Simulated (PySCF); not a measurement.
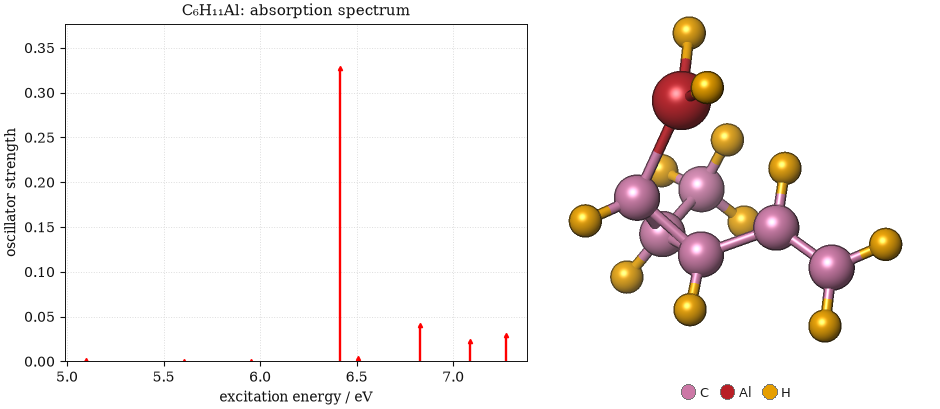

Computed absorption of C₆H₁₁Al, SMILES C=C[C@@H]1[C@H](C)[C@@H]1[AlH2], singlet. Vertical TDDFT excitations, CAM-B3LYP/def2-SVPD, PySCF, at a GFN2-xTB geometry (no frequency check), gas phase. The lowest 8 singlet states are shown.

Q: Where is the lowest singlet, and is it bright?

A: S1 lies at 5.10 eV (243 nm) with f = 0.002, mainly HOMO → LUMO (87 %); it is dark or nearly so.

Q: Does any vertical transition fall in the visible?

A: No singlet lies below 3.1 eV (beyond 400 nm), so at this level no vertical transition falls in the visible.

Known limits of this run: the tight-binding geometry is rougher than a DFT one and adds to the error; one conformer of a flexible molecule; core orbitals are frozen in the response.

Cost: the TDDFT CAM-B3LYP/def2-SVPD run behind this (18 atoms in its input) needed 57 s on one thread of Arm Neoverse V1, with a peak memory of 1 GiB. The host was shared, so the time is rough.
